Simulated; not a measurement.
```xyz
8

B    -1.1746    1.9833    0.3135
N    -0.1703    1.2967    0.9801
N    -0.2561    0.6347    2.2338
H    -0.9108    2.4869   -0.7508
H    -2.2721    2.0559    0.8140
H     0.7652    1.2145    0.5929
H    -0.5674    1.3086    2.9346
H    -0.9882   -0.0746    2.1759
```

Geometry: B3LYP-D3(BJ)/def2-SVP.

Level of theory: isolated molecule in a Gaussian basis; Kohn-Sham density functional theory, functional PBE0.

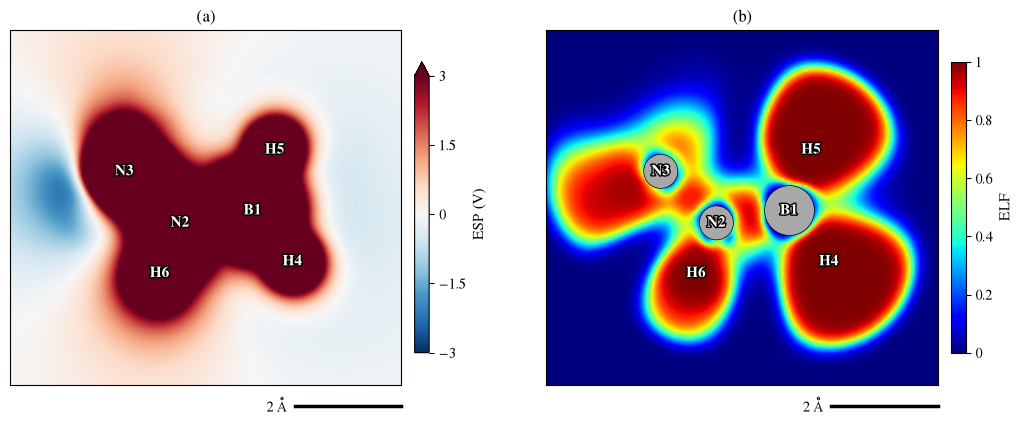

BH5N2 (SMILES BNN). (a) molecular electrostatic potential; (b) ELF on the plane of atoms H4, B1 and H5. Grey discs cover the atomic cores in the ELF map.

### What does the map show?

Atoms in the plane: B, N and H. B–N (1.39 Å): the ELF peaks at about 0.90 between the atoms; a polar covalent bond. N–N (1.42 Å): the ELF peaks at about 0.90 between the atoms (a shared electron pair). N–H (1.02 Å): the ELF climbs to about 1 towards the hydrogen, as it does in any bond to H (a covalent bond by its length). B–H (1.21 Å): the ELF climbs to about 1 towards the hydrogen: a covalent bond by its length. The ELF also peaks beside N3, away from the bonds: lone-pair regions. Outside the dense part of the molecule the potential is most negative (−2.1 V) near N3.

The run behind this (8 atoms in its input) took 4.2 s on one thread of Arm Neoverse V2. Launch command: `dft run input.yaml --threads 1 --pin off --max-ram 2610MiB --events-out events.jsonl --progress --plain --runs-dir runs`. The host was shared, so the time is rough. The program was a development build.
